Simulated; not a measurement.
A series of calculations on AlH3ClF

## 1. Relaxation

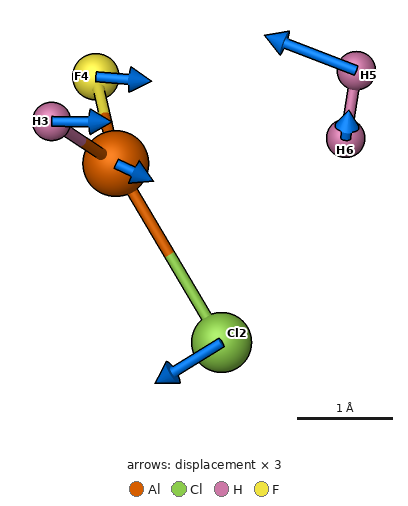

A relaxation of AlH3ClF. The starting structure is drawn; blue arrows show the displacements, magnified 3 times. The two geometries are superimposed by the best rigid fit.

The picture is a ball-and-stick view, seen at a tilt.

The run was meant to prepare an end point of a later path (reaction) calculation, from a guessed geometry; whether the relaxed structure still is that end point isn't judged here.

Method: RKS BLYP-D4/def2-SVP.

Input file:
```yaml
crystal:
  periodic: [false, false, false]
  atoms:
    - { symbol: Al, position_ang: [0.021607, 0.229591, 0.101495] }
    - { symbol: Cl, position_ang: [-0.032291, 0.47388, 2.282894] }
    - { symbol: H, position_ang: [1.35928, 0.265975, -0.708486] }
    - { symbol: F, position_ang: [-1.441587, 0.115137, -0.702156] }
    - { symbol: H, position_ang: [0.047275, -2.43429, 0.809459] }
    - { symbol: H, position_ang: [0.077117, -1.915892, 1.316794] }
basis:
  gaussian: { orbitals: def2-SVP }
hamiltonian:
  xc: blyp
  dispersion: d4
relax:
  f_tol: 0.03
  max_steps: 50
output:
  orbitals: {}
```

Command:
```bash
dft run input.yaml --threads 1 --pin off --max-ram 2048MiB --backend cpu --events-out ev --progress --plain --runs-dir out
```

Question: What happened in the run?

Answer: The energy falls by 3.31 kcal/mol in 9 geometry steps. Largest force component: 1.3 eV/Å at the start, 0.015 eV/Å at the end. The largest move after the best rigid fit is that of H5, 0.35 Å. Largest moves by element: H 0.35 Å, Cl 0.29 Å, F 0.20 Å, Al 0.15 Å. Among the contacts that change: Al1–Cl2 2.196 → 2.118 Å, H5–H6 0.726 → 0.770 Å, Al1–H3 1.564 → 1.572 Å.

Limits of the set-up: the start holds two separate molecules, 2.5 Å apart at their closest, whose relative position is a soft coordinate.

## 2. Relaxation

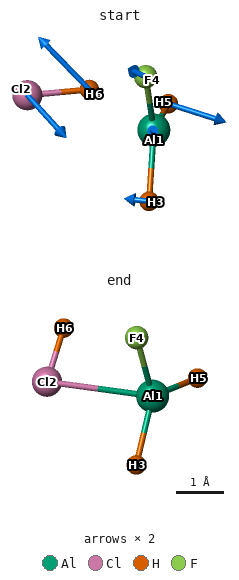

The structure of AlH3ClF before (top) and after (bottom) a relaxation, at one scale. The blue arrows give the displacements, magnified 2 times.

A ball-and-stick model, seen from a free direction.

The run was meant to prepare an end point of a later path (reaction) calculation, from a guessed geometry; whether the relaxed structure still is that end point isn't judged here.

The calculation used RKS BLYP-D4/def2-SVP. (no spin polarisation; force threshold 0.03 eV/Å; at most 50 steps)

### Describe what moved and what it gained.

The energy falls by 0.206 eV in 22 accepted moves (28 points after the start). Largest force component: 0.71 eV/Å at the start, 0.018 eV/Å at the end. The line search rejected the trial steps at points 11, 13, 15, 22, 24, 27 of the run, counted from 0. The forces were under the threshold at step 12 (counted from 0), but the run went on from there. The atom that moves furthest after the best rigid fit is H6 (0.79 Å). Largest moves by element: H 0.79 Å, Cl 0.71 Å, F 0.35 Å, Al 0.14 Å. Near-neighbour distances that change, for instance: Al1–Cl2 3.422 → 2.719 Å, Cl2–H6 1.348 → 1.306 Å, Al1–H5 1.571 → 1.590 Å, Al1–F4 1.680 → 1.690 Å.

## 3. Path

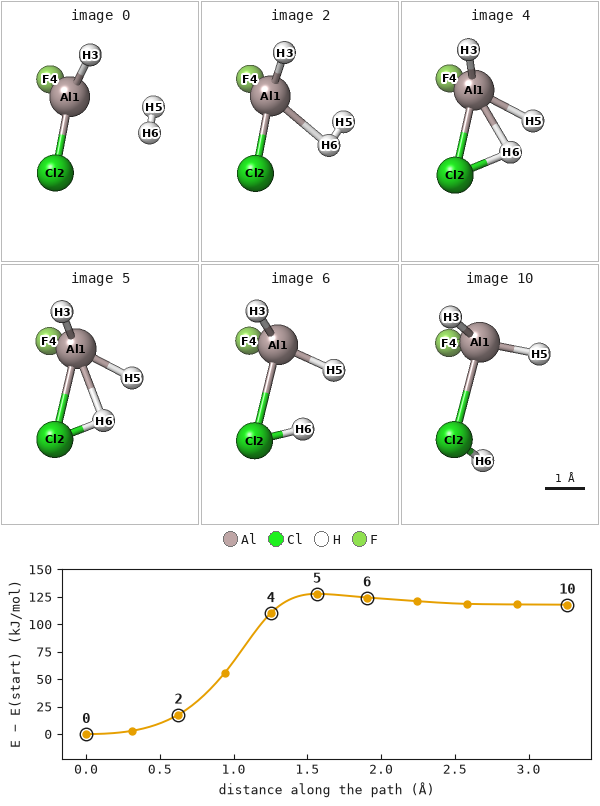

NEB run on AlH3ClF, made up at the start of AlHClF and H$_{2}$. Images are numbered from 0 (start) to 10 (end). The picture is a ball-and-stick view, seen at a tilt.

The calculation used an electronic-structure code, RKS BLYP-D4/def2-SVP. Run with 9 movable images; climbing image; force threshold 0.05 eV/Å; iteration limit 60; starting path through a guess of the saddle point.

Q: What happens along the path, and what is the barrier?

A: Breaking: H5–H6 (0.77 → 1.40 at the top → 3.16 Å). Forming: Al1–H5 (2.41 → 1.65 at the top → 1.59 Å), Cl2–H6 (2.95 → 1.41 at the top → 1.31 Å). The energy climbs by 127.8 kJ/mol to image 5 and then falls by 9.9 kJ/mol, so the end point sits at +117.9 kJ/mol. The band is converged.

Limits of the set-up: the start holds two separate molecules, 2.4 Å apart at their closest, whose relative position is a soft coordinate.

The run took 2.3 min on 1 thread of Arm Neoverse V1, with other jobs on the host, peak memory 0.11 GiB.
